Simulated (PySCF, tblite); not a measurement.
# C7H8: protonation, NMR shifts, electronic excitations, part 2 of 4

tblite 0.8.0 and PySCF 2.14.0. Atoms count from 0. Earlier steps stand in the parts before.

## (9) Geometry optimisation at PBE0-D3(BJ)/def2-SVP

This step treats C7H9+, `C[C+]1C=CCC=C1`.

Job settings and geometry (Å):

```
{"job": {"xc": "PBE0", "basis": "def2-SVP", "d3": "d3bj", "grid": 1, "kind": "geom"}, "charge": 1, "multiplicity": 1}
C     -2.220553    -0.079165     0.108592
C     -0.758973    -0.011615    -0.000812
C      0.002683    -1.203468    -0.014916
C      1.357122    -1.170076    -0.118776
C      2.087588     0.093687    -0.217386
C      1.259354     1.298555    -0.199775
C     -0.095243     1.231146    -0.097525
H     -2.678491     0.903213     0.176748
H     -2.510170    -0.680852     0.972364
H     -2.631108    -0.602784    -0.758738
H     -0.516159    -2.148241     0.059374
H      1.930386    -2.086091    -0.128559
H      2.849359     0.150517     0.577334
H      1.757039     2.255274    -0.270386
H     -0.686319     2.135151    -0.086758
H      2.724688     0.090417    -1.116426
```

Log:

```text
step   0  E = -271.36640357  max force = 0.011915
step   1  E = -271.36769674  max force = 0.002581
step   2  E = -271.36771012  max force = 0.000108
optimisation converged
```

It took 21 s on 1 thread of Intel Xeon Platinum 8375C at 2.90GHz, shared host; peak memory 0.62 GiB.

Along the way:

| step | energy from step 0 (eV) | largest force component (eV/Å) |
| --- | --- | --- |
| 0 | 0.0000 | 0.6127 |
| 1 | -0.0352 | 0.1327 |
| 2 | -0.0356 | 0.0056 |

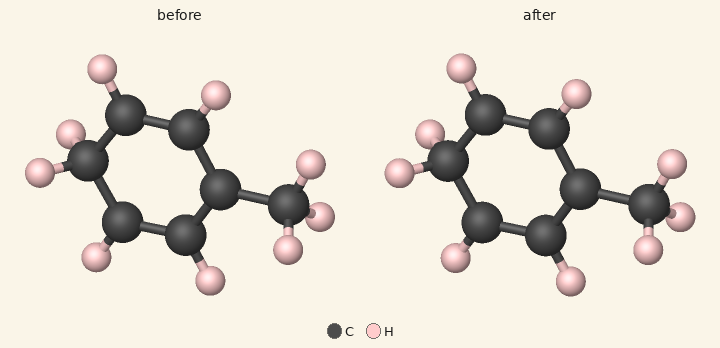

The geometry before (left) and after (right).

Close pairs (by a distance rule), those that changed most:

| bond | before (Å) | after (Å) | change (Å) |
| --- | --- | --- | --- |
| C5–H13 | 1.081 | 1.094 | +0.014 |
| C3–H11 | 1.081 | 1.094 | +0.014 |
| C0–H9 | 1.093 | 1.105 | +0.012 |
| C2–H10 | 1.080 | 1.093 | +0.012 |
| C6–H14 | 1.080 | 1.092 | +0.012 |
| C0–H8 | 1.092 | 1.103 | +0.012 |
| C4–H15 | 1.102 | 1.113 | +0.012 |
| C4–H12 | 1.102 | 1.114 | +0.011 |

The end geometry stands in the next job.

| at the end point | value |
| --- | --- |
| point group (found at 0.08 Å tolerance) | C1 |
| rotational constants (GHz, main isotopes) | 5.179, 2.478, 1.710 |

## (10) Harmonic vibrations (C₇H₉+, C[C+]1C=CCC=C1): PBE0-D3(BJ)/def2-SVP

Job settings and geometry (Å):

```
{"job": {"xc": "PBE0", "basis": "def2-SVP", "d3": "d3bj", "grid": 2, "kind": "hessian"}, "charge": 1, "multiplicity": 1}
C     -2.224595    -0.079517     0.121567
C     -0.753727    -0.009747     0.006015
C      0.002802    -1.216541    -0.010272
C      1.361006    -1.178443    -0.123286
C      2.079016     0.093567    -0.229631
C      1.262623     1.308372    -0.209496
C     -0.096547     1.246924    -0.096221
H     -2.697624     0.906443     0.196909
H     -2.509525    -0.696192     0.990966
H     -2.633315    -0.607105    -0.759690
H     -0.520907    -2.172054     0.069616
H      1.942884    -2.105048    -0.135450
H      2.859637     0.153313     0.562217
H      1.768952     2.275456    -0.286636
H     -0.694489     2.160641    -0.081138
H      2.724223     0.089253    -1.137044
```

Log:

```text
coarse grid: 13184 points
cycle   1  E = -271.3080696248  dE =  1.143e+00  |g| = 2.636e-01  |ddm| = 4.375e+00
cycle   2  E = -271.3106842285  dE = -2.615e-03  |g| = 2.564e-01  |ddm| = 6.302e-01
cycle   3  E = -271.3266348552  dE = -1.595e-02  |g| = 3.439e-02  |ddm| = 2.568e-01
cycle   4  E = -271.3268028641  dE = -1.680e-04  |g| = 2.168e-02  |ddm| = 4.607e-02
cycle   5  E = -271.3269176309  dE = -1.148e-04  |g| = 6.203e-03  |ddm| = 2.525e-02
cycle   6  E = -271.3269287421  dE = -1.111e-05  |g| = 1.663e-03  |ddm| = 8.310e-03
cycle   7  E = -271.3269294524  dE = -7.103e-07  |g| = 2.555e-04  |ddm| = 1.965e-03
final grid: 126808 points
cycle   8  E = -271.3677182469  dE = -3.039e-05  |g| = 6.256e-03  |ddm| = 3.338e-02
cycle   9  E = -271.3677183691  dE = -1.222e-07  |g| = 6.313e-03  |ddm| = 1.360e-02
cycle  10  E = -271.3677293124  dE = -1.094e-05  |g| = 7.458e-04  |ddm| = 7.386e-03
cycle  11  E = -271.3677294465  dE = -1.341e-07  |g| = 3.085e-04  |ddm| = 1.112e-03
cycle  12  E = -271.3677294727  dE = -2.623e-08  |g| = 5.081e-05  |ddm| = 3.318e-04
cycle  13  E = -271.3677294732  dE = -5.223e-10  |g| = 2.349e-05  |ddm| = 7.125e-05
cycle  14  E = -271.3677294734  dE = -1.415e-10  |g| = 4.965e-06  |ddm| = 2.915e-05
cycle  15  E = -271.3677294734  dE = -7.390e-12  |g| = 1.319e-06  |ddm| = 6.280e-06
converged SCF energy = -271.3677294734

mode    cm-1
  1     -45.1
  2     149.8
  3     275.4
  4     342.6
  5     358.0
  6     512.4
  7     529.5
  8     599.9
  9     729.3
 10     797.7
 11     803.9
 12     873.6
 13     930.0
 14     972.6
 15    1002.4
 16    1013.5
 17    1024.4
 18    1027.7
 19    1054.1
 20    1139.1
 21    1159.0
 22    1203.4
 23    1246.4
 24    1272.4
 25    1322.0
 26    1349.1
 27    1414.5
 28    1427.2
 29    1453.9
 30    1495.2
 31    1540.1
 32    1581.0
 33    1695.5
 34    3000.3
 35    3018.3
 36    3045.3
 37    3121.7
 38    3204.1
 39    3220.6
 40    3221.8
 41    3233.6
 42    3237.5
ZPE 362.728  H(298)-E 383.024  G(298)-E 282.780 kJ/mol  S 336.22 J/(mol K)
```

Run time: 7.2 min. Hardware: 1 thread of Intel Xeon Platinum 8375C at 2.90GHz, shared host; peak memory 2.1 GiB.

Zero-point energy 362.73 kJ/mol (xTB gave 349.16). The log holds an imaginary mode, so this geometry is no minimum and the value is not that of one.

## (11) Relaxing the molecule at PBE0-D3(BJ)/def2-SVP

This step treats C₇H₉+, `C[C+]1C=CCC=C1`.

Job settings and geometry (Å):

```
{"job": {"xc": "PBE0", "basis": "def2-SVP", "d3": "d3bj", "grid": 1, "kind": "geom"}, "charge": 1, "multiplicity": 1}
C     -2.224683    -0.079232     0.119850
C     -0.753290    -0.010301     0.011636
C      0.003835    -1.216633    -0.001350
C      1.361745    -1.178234    -0.118826
C      2.078744     0.093659    -0.232839
C      1.261685     1.308127    -0.215761
C     -0.097050     1.246387    -0.098696
H     -2.687290     0.903273     0.308830
H     -2.529950    -0.808410     0.900603
H     -2.627789    -0.481285    -0.841169
H     -0.518900    -2.172010     0.086137
H      1.944107    -2.104579    -0.128109
H      2.862936     0.157171     0.555106
H      1.767343     2.275176    -0.297648
H     -0.695270     2.159960    -0.084285
H      2.719795     0.085439    -1.143264
```

Log:

```text
step   0  E = -271.36759390  max force = 0.005449
step   1  E = -271.36482959  max force = 0.026875
step   2  E = -271.36705670  max force = 0.011375
step   3  E = -271.36769557  max force = 0.002264
step   4  E = -271.36771961  max force = 0.000859
step   5  E = -271.36772279  max force = 0.001339
step   6  E = -271.36772757  max force = 0.000502
step   7  E = -271.36772136  max force = 0.000455
step   8  E = -271.36772066  max force = 0.000266
step   9  E = -271.36772230  max force = 0.000082
step  10  E = -271.36772358  max force = 0.000164
step  11  E = -271.36772648  max force = 0.000263
optimisation converged
```

Run time: 96 s. Hardware: 1 thread of Intel Xeon Platinum 8375C at 2.90GHz, shared host; peak memory 0.6 GiB.

Along the way: (the energy doesn't fall at every step)

| step | energy from step 0 (eV) | largest force component (eV/Å) |
| --- | --- | --- |
| 0 | 0.0000 | 0.2802 |
| 1 | 0.0752 | 1.3820 |
| 2 | 0.0146 | 0.5849 |
| 3 | -0.0028 | 0.1164 |
| 4 | -0.0034 | 0.0442 |
| 5 | -0.0035 | 0.0689 |
| 6 | -0.0036 | 0.0258 |
| 7 | -0.0035 | 0.0234 |
| 8 | -0.0034 | 0.0137 |
| 9 | -0.0035 | 0.0042 |
| 10 | -0.0035 | 0.0084 |
| 11 | -0.0036 | 0.0135 |

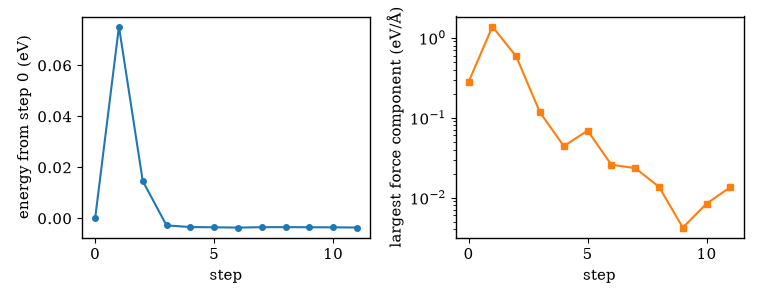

Energy and force, step by step.

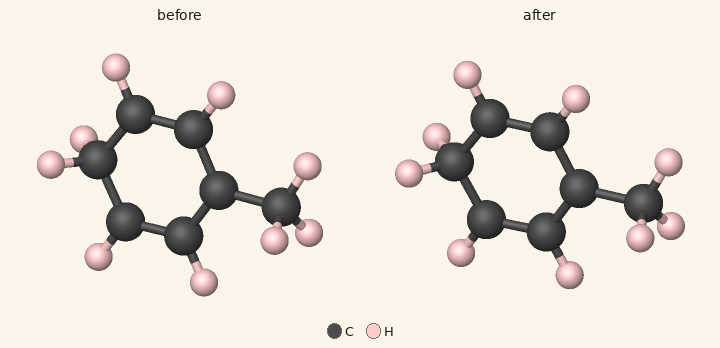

Before and after, at one scale.

Distances of close pairs at the start and the end, largest changes first:

| bond | before (Å) | after (Å) | change (Å) |
| --- | --- | --- | --- |
| C0–H8 | 1.111 | 1.101 | -0.010 |
| C0–H9 | 1.117 | 1.108 | -0.009 |
| C0–H7 | 1.102 | 1.097 | -0.006 |
| C1–C2 | 1.424 | 1.424 | -0.000 |
| C1–C6 | 1.422 | 1.422 | +0.000 |
| C5–C6 | 1.365 | 1.365 | -0.000 |
| C2–C3 | 1.364 | 1.364 | +0.000 |
| C4–H12 | 1.113 | 1.113 | -0.000 |

The end geometry stands in the next job.

| at the end point | value |
| --- | --- |
| point group (found at 0.08 Å tolerance) | C1 |
| rotational constants (GHz, main isotopes) | 5.179, 2.478, 1.711 |

## (12) Harmonic vibrations (C7H9+, C[C+]1C=CCC=C1): PBE0-D3(BJ)/def2-SVP

Job settings and geometry (Å):

```
{"job": {"xc": "PBE0", "basis": "def2-SVP", "d3": "d3bj", "grid": 2, "kind": "hessian"}, "charge": 1, "multiplicity": 1}
C     -2.205433    -0.059420     0.287089
C     -0.744437    -0.003891     0.078201
C      0.026156    -1.196543     0.183991
C      1.372584    -1.169971    -0.031275
C      2.062571     0.075105    -0.374554
C      1.232542     1.277037    -0.470191
C     -0.113759     1.227608    -0.251426
H     -2.649779     0.929847     0.450397
H     -2.470298    -0.739926     1.110893
H     -2.666248    -0.490959    -0.623386
H     -0.476049    -2.131508     0.442444
H      1.965126    -2.086245     0.050035
H      2.903326     0.251266     0.333513
H      1.718181     2.224676    -0.722193
H     -0.721370     2.132183    -0.322760
H      2.632886    -0.061089    -1.321414
```

Log:

```text
coarse grid: 13184 points
cycle   1  E = -271.3078930364  dE =  1.143e+00  |g| = 2.636e-01  |ddm| = 4.372e+00
cycle   2  E = -271.3105279372  dE = -2.635e-03  |g| = 2.564e-01  |ddm| = 6.303e-01
cycle   3  E = -271.3264656145  dE = -1.594e-02  |g| = 3.411e-02  |ddm| = 2.562e-01
cycle   4  E = -271.3266339853  dE = -1.684e-04  |g| = 2.119e-02  |ddm| = 4.507e-02
cycle   5  E = -271.3267429635  dE = -1.090e-04  |g| = 6.132e-03  |ddm| = 2.466e-02
cycle   6  E = -271.3267538045  dE = -1.084e-05  |g| = 1.669e-03  |ddm| = 8.250e-03
cycle   7  E = -271.3267545255  dE = -7.211e-07  |g| = 2.331e-04  |ddm| = 1.969e-03
final grid: 126808 points
cycle   8  E = -271.3677590025  dE = -2.876e-05  |g| = 6.244e-03  |ddm| = 3.408e-02
cycle   9  E = -271.3677593416  dE = -3.392e-07  |g| = 6.266e-03  |ddm| = 1.346e-02
cycle  10  E = -271.3677700712  dE = -1.073e-05  |g| = 5.121e-04  |ddm| = 7.080e-03
cycle  11  E = -271.3677701195  dE = -4.833e-08  |g| = 2.982e-04  |ddm| = 8.617e-04
cycle  12  E = -271.3677701440  dE = -2.448e-08  |g| = 5.454e-05  |ddm| = 3.263e-04
cycle  13  E = -271.3677701446  dE = -6.453e-10  |g| = 2.192e-05  |ddm| = 6.934e-05
cycle  14  E = -271.3677701448  dE = -1.253e-10  |g| = 2.650e-06  |ddm| = 2.641e-05
cycle  15  E = -271.3677701448  dE = -9.095e-13  |g| = 1.054e-06  |ddm| = 3.338e-06
converged SCF energy = -271.3677701448

mode    cm-1
  1      53.1
  2     148.7
  3     275.0
  4     343.0
  5     360.6
  6     510.2
  7     530.0
  8     599.9
  9     725.6
 10     799.2
 11     803.2
 12     872.5
 13     930.5
 14     976.0
 15    1001.6
 16    1013.6
 17    1019.5
 18    1030.1
 19    1053.8
 20    1139.0
 21    1159.3
 22    1203.4
 23    1246.5
 24    1272.7
 25    1323.1
 26    1353.6
 27    1397.7
 28    1433.4
 29    1459.0
 30    1495.6
 31    1539.5
 32    1581.2
 33    1695.4
 34    3000.1
 35    3018.7
 36    3034.8
 37    3129.7
 38    3202.2
 39    3221.6
 40    3222.4
 41    3235.1
 42    3237.9
ZPE 362.756  H(298)-E 383.012  G(298)-E 282.916 kJ/mol  S 335.72 J/(mol K)
```

Wall time 7 min (1 thread of Intel Xeon Platinum 8375C at 2.90GHz, shared host); peak memory 2.1 GiB.

Zero-point energy 362.76 kJ/mol (xTB gave 349.16).

## (13) Single point (C₇H₉+, C[C+]1C=CCC=C1): wB97X-D3(BJ)/def2-TZVP

Geometry: PBE0-D3(BJ)/def2-SVP.

Settings changed since step 12:

```diff
@@ -1,2 +1,2 @@
-{"job": {"xc": "PBE0", "basis": "def2-SVP", "d3": "d3bj", "grid": 2, "kind": "hessian"}, "charge": 1, "multiplicity": 1}
+{"job": {"kind": "sp", "xc": "wB97X", "basis": "def2-TZVP", "d3": "d3bj", "grid": 2}, "charge": 1, "multiplicity": 1}
 C     -2.205433    -0.059420     0.287089
```

Log:

```text
coarse grid: 13184 points
cycle   1  E = -272.0989731422  dE =  1.660e+00  |g| = 3.247e-01  |ddm| = 3.077e+00
cycle   2  E = -272.1283040679  dE = -2.933e-02  |g| = 1.795e-01  |ddm| = 7.405e-01
cycle   3  E = -272.1355846880  dE = -7.281e-03  |g| = 5.089e-02  |ddm| = 1.730e-01
cycle   4  E = -272.1362704666  dE = -6.858e-04  |g| = 8.988e-03  |ddm| = 1.213e-01
cycle   5  E = -272.1362954402  dE = -2.497e-05  |g| = 4.964e-03  |ddm| = 1.937e-02
cycle   6  E = -272.1363031728  dE = -7.733e-06  |g| = 1.610e-03  |ddm| = 6.496e-03
final grid: 126808 points
cycle   7  E = -272.1129809862  dE = -5.568e-05  |g| = 2.871e-03  |ddm| = 6.705e-02
cycle   8  E = -272.1129824130  dE = -1.427e-06  |g| = 1.882e-03  |ddm| = 6.055e-03
cycle   9  E = -272.1129832656  dE = -8.526e-07  |g| = 5.345e-04  |ddm| = 1.539e-03
cycle  10  E = -272.1129833529  dE = -8.726e-08  |g| = 2.230e-04  |ddm| = 6.360e-04
cycle  11  E = -272.1129833730  dE = -2.013e-08  |g| = 5.557e-05  |ddm| = 2.318e-04
cycle  12  E = -272.1129833769  dE = -3.953e-09  |g| = 1.561e-05  |ddm| = 1.565e-04
converged SCF energy = -272.1129833769
```

It took 20 s on 1 thread of Intel Xeon Platinum 8375C at 2.90GHz, shared host; peak memory 1.1 GiB.

## (14) Optimising the geometry with GFN2-xTB

This step treats C7H9+, `C[C+]1C=CC=CC1`.

Job settings and geometry (Å):

```
{"job": {"kind": "relax", "xc": "GFN2-xTB", "basis": "xTB"}, "charge": 1, "multiplicity": 1}
C     -2.207000    -0.100500    -0.005100
C     -0.733900    -0.014200    -0.022000
C      0.062800    -1.201800     0.047500
C      1.434000    -1.126000     0.019000
C      2.087900     0.086800     0.003200
C      1.329600     1.261500    -0.059600
C     -0.052700     1.209800    -0.057000
H     -2.663800     0.916100     0.030900
H     -2.588000    -0.663500     0.869300
H     -2.606000    -0.611000    -0.894900
H     -0.465400    -2.168400     0.075600
H      2.006900    -2.073700     0.073700
H      3.171600     0.136500     0.005200
H      1.849300     2.231700    -0.096100
H     -0.641500     2.147000    -0.078100
H      0.081800    -1.302500     1.118700
```

Log:

```text
step      E/eV     max force
  0    -518.98653    4.028
  1    -519.25799    1.679
  2    -519.38195    1.264
  3    -519.54517    1.040
  4    -519.59387    0.911
  5    -519.64076    0.456
  6    -519.65488    0.373
  7    -519.67339    0.383
  8    -519.68963    0.379
  9    -519.70246    0.337
 10    -519.71445    0.263
 11    -519.72820    0.320
 12    -519.73885    0.300
 13    -519.74506    0.202
 14    -519.74865    0.138
 15    -519.75177    0.168
 16    -519.75495    0.147
 17    -519.75746    0.124
 18    -519.75918    0.100
 19    -519.76078    0.132
 20    -519.76283    0.160
 21    -519.76550    0.136
 22    -519.76847    0.157
 23    -519.77119    0.118
 24    -519.77316    0.096
 25    -519.77454    0.090
 26    -519.77575    0.109
 27    -519.77707    0.135
 28    -519.77864    0.117
 29    -519.78048    0.118
 30    -519.78184    0.101
 31    -519.78261    0.074
 32    -519.78313    0.073
 33    -519.78371    0.073
 34    -519.78438    0.081
 35    -519.78495    0.054
 36    -519.78534    0.046
 37    -519.78567    0.055
 38    -519.78605    0.061
 39    -519.78649    0.060
 40    -519.78696    0.056
 41    -519.78751    0.070
 42    -519.78828    0.083
 43    -519.78938    0.118
 44    -519.79071    0.106
 45    -519.79205    0.091
 46    -519.79313    0.082
 47    -519.79398    0.067
 48    -519.79472    0.092
 49    -519.79541    0.057
 50    -519.79581    0.049
 51    -519.79617    0.048
 52    -519.79647    0.057
 53    -519.79666    0.038
 54    -519.79677    0.025
 55    -519.79687    0.024
 56    -519.79698    0.036
 57    -519.79713    0.041
 58    -519.79727    0.039
 59    -519.79742    0.042
 60    -519.79760    0.044
 61    -519.79787    0.053
 62    -519.79826    0.061
 63    -519.79868    0.049
 64    -519.79900    0.037
 65    -519.79926    0.044
 66    -519.79954    0.059
 67    -519.80002    0.071
 68    -519.80078    0.063
 69    -519.80146    0.064
 70    -519.80206    0.080
 71    -519.80271    0.081
 72    -519.80293    0.152
 73    -519.80399    0.090
 74    -519.80482    0.091
 75    -519.80534    0.285
 76    -519.80780    0.131
 77    -519.80896    0.069
 78    -519.80899    0.228
 79    -519.81017    0.053
 80    -519.81057    0.056
 81    -519.81183    0.109
 82    -519.81233    0.065
 83    -519.81284    0.039
 84    -519.81305    0.024
 85    -519.81318    0.028
 86    -519.81329    0.036
 87    -519.81344    0.037
 88    -519.81357    0.040
 89    -519.81369    0.031
 90    -519.81380    0.030
 91    -519.81395    0.029
 92    -519.81414    0.032
 93    -519.81430    0.033
 94    -519.81434    0.060
 95    -519.81450    0.018
 96    -519.81455    0.012
 97    -519.81457    0.013
 98    -519.81458    0.014
 99    -519.81461    0.017
100    -519.81464    0.026
101    -519.81470    0.030
102    -519.81477    0.026
103    -519.81484    0.018
104    -519.81488    0.012
105    -519.81491    0.011
106    -519.81493    0.011
107    -519.81495    0.010
108    -519.81497    0.009
```

Step by step: (not every step is listed)

| step | energy from step 0 (eV) | largest force (eV/Å) |
| --- | --- | --- |
| 0 | 0.0000 | 4.0276 |
| 1 | -0.2715 | 1.6793 |
| 2 | -0.3954 | 1.2642 |
| 3 | -0.5586 | 1.0402 |
| 4 | -0.6073 | 0.9106 |
| 5 | -0.6542 | 0.4557 |
| 6 | -0.6684 | 0.3732 |
| 7 | -0.6869 | 0.3833 |
| 8 | -0.7031 | 0.3788 |
| 17 | -0.7709 | 0.1240 |
| 26 | -0.7892 | 0.1086 |
| 35 | -0.7984 | 0.0541 |
| 44 | -0.8042 | 0.1064 |
| 53 | -0.8101 | 0.0378 |
| 62 | -0.8117 | 0.0606 |
| 71 | -0.8162 | 0.0808 |
| 80 | -0.8240 | 0.0560 |
| 89 | -0.8272 | 0.0309 |
| 98 | -0.8280 | 0.0145 |
| 103 | -0.8283 | 0.0177 |
| 104 | -0.8284 | 0.0120 |
| 105 | -0.8284 | 0.0109 |
| 106 | -0.8284 | 0.0112 |
| 107 | -0.8284 | 0.0102 |
| 108 | -0.8284 | 0.0094 |

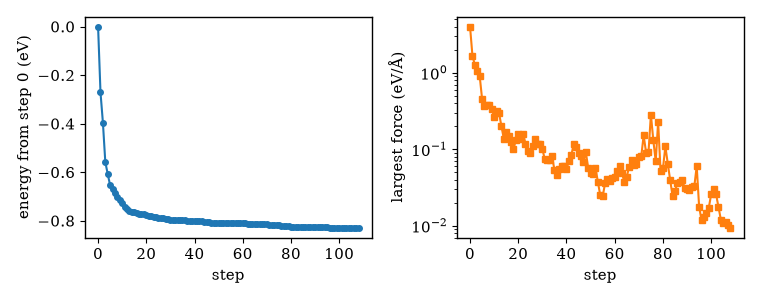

Energy and largest force along the relaxation.

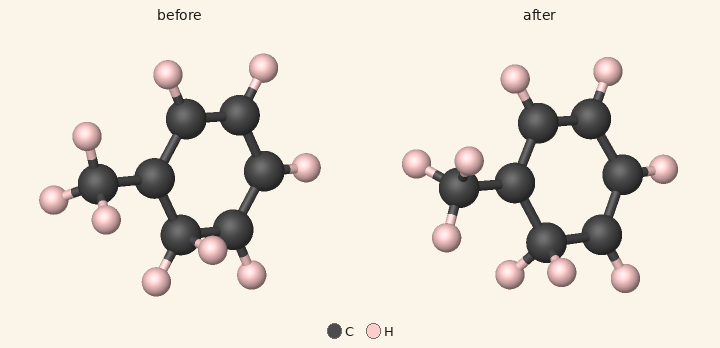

Before and after, at one scale.

Close pairs (by a distance rule), those that changed most:

| bond | before (Å) | after (Å) | change (Å) |
| --- | --- | --- | --- |
| C2–C3 | 1.374 | 1.465 | +0.092 |
| C1–C2 | 1.432 | 1.468 | +0.036 |
| C3–H11 | 1.109 | 1.080 | -0.028 |
| C6–H14 | 1.107 | 1.080 | -0.027 |
| C2–H15 | 1.076 | 1.102 | +0.026 |
| C0–H7 | 1.115 | 1.092 | -0.023 |
| C0–H8 | 1.108 | 1.086 | -0.021 |
| C5–H13 | 1.101 | 1.081 | -0.020 |

The end geometry stands in the next job.

## (15) Harmonic vibrations with GFN2-xTB

Job settings and geometry (Å):

```
{"job": {"kind": "ir", "xc": "GFN2-xTB", "basis": "xTB"}, "charge": 1, "multiplicity": 1}
C     -2.205614    -0.070534     0.089470
C     -0.736065    -0.006358     0.056702
C      0.047060    -1.217896     0.329295
C      1.506170    -1.092250     0.280213
C      2.104209     0.095996    -0.003656
C      1.311678     1.230769    -0.256066
C     -0.072895     1.176552    -0.226147
H     -2.597447     0.647762     0.812749
H     -2.579792    -1.060956     0.333183
H     -2.615539     0.239287    -0.874212
H     -0.272249    -2.023460    -0.351331
H      2.091136    -1.978741     0.478191
H      3.179215     0.181740    -0.037831
H      1.798791     2.169452    -0.479662
H     -0.643906     2.071588    -0.425948
H     -0.249060    -1.635215     1.305383
```

Log:

```text
mode    cm-1     km/mol
  1      83.4      1.23
  2     149.6     10.56
  3     237.4     24.34
  4     336.8      0.27
  5     403.0      0.04
  6     432.6     28.99
  7     486.1      3.15
  8     568.9      1.77
  9     712.4     44.34
 10     778.2      1.48
 11     790.0      4.57
 12     859.1      0.29
 13     931.4     11.00
 14     935.9      0.01
 15     948.6     12.57
 16     960.7     14.51
 17     997.7     13.10
 18    1020.0     25.63
 19    1036.7     11.44
 20    1071.7      6.80
 21    1157.5     20.70
 22    1169.7     14.68
 23    1203.1     37.72
 24    1250.6    153.70
 25    1260.9     27.67
 26    1357.2    160.20
 27    1365.2     10.74
 28    1368.1     31.49
 29    1408.8     17.18
 30    1440.1    178.17
 31    1462.3    171.36
 32    1495.4      8.42
 33    1587.7     82.86
 34    2844.6     28.93
 35    2899.3     30.11
 36    2979.1      4.87
 37    3006.3     21.24
 38    3065.2      1.56
 39    3086.6      1.66
 40    3088.5      2.90
 41    3097.7      1.69
 42    3111.2      3.80
ZPE 349.578  H(298)-E 370.196  G(298)-E 269.639 kJ/mol  S 337.27 J/(mol K)
```

Which atoms move in the most intense modes:

| cm⁻¹ | km/mol | atoms |
| --- | --- | --- |
| 712 | 44.3 | H11 28 %, C1 13 %, H13 12 %, C2 11 % |
| 1203 | 37.7 | C1 21 %, H13 18 %, C2 11 %, H11 10 % |
| 1251 | 153.7 | H10 40 %, H15 40 % |
| 1357 | 160.2 | H7 29 %, H9 29 %, C0 11 % |
| 1368 | 31.5 | C1 20 %, H9 13 %, H7 13 % |
| 1440 | 178.2 | H8 23 %, C6 17 %, C4 12 % |
| 1462 | 171.4 | C1 17 %, C6 15 %, H7 14 %, H9 13 % |
| 1588 | 82.9 | C3 30 %, C4 28 %, C6 19 %, C1 10 % |

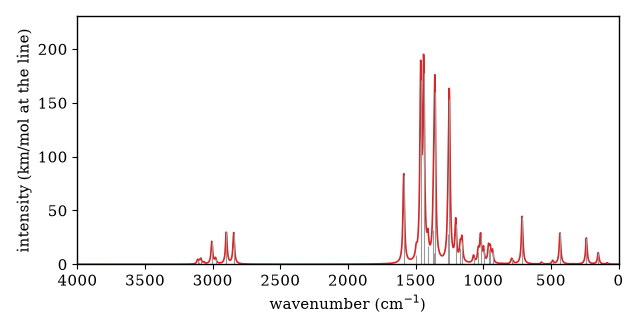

The infrared spectrum from these modes, unscaled. Lines are broadened to a width of 14 cm⁻¹ (Lorentzian).

[end of part 2 of 4]
